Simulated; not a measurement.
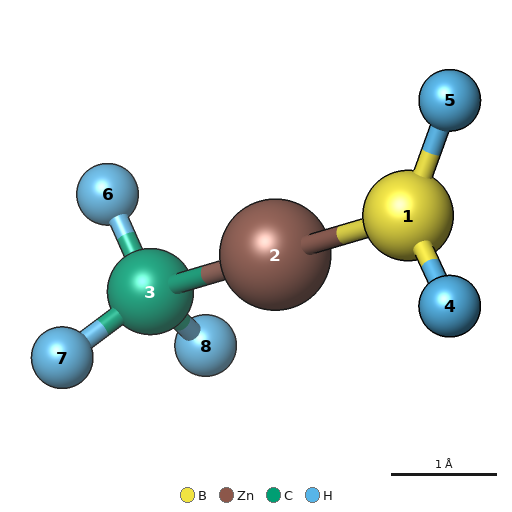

The geometry was computed by an optimisation with PBE0-D4/def2-TZVP. No frequency run is at hand to confirm it as a minimum.

Give these bond angles: Zn2–B1–H4, Zn2–B1–H5, H4–B1–H5, B1–Zn2–C3, Zn2–C3–H6, Zn2–C3–H7, Zn2–C3–H8, H6–C3–H7, H6–C3–H8, H7–C3–H8.

```
    angle  degrees
Zn2–B1–H4    122.9
Zn2–B1–H5    122.9
 H4–B1–H5    114.3
B1–Zn2–C3    180.0
Zn2–C3–H6    111.4
Zn2–C3–H7    111.3
Zn2–C3–H8    111.2
 H6–C3–H7    107.7
 H6–C3–H8    107.6
 H7–C3–H8    107.5
```

Cost: the PBE0-D4/def2-TZVP run behind this (8 atoms in its input) took 20 s (wall time) on 2 threads of Intel Xeon Platinum 8259CL. The host was shared, so the time is rough. The program was a development build.
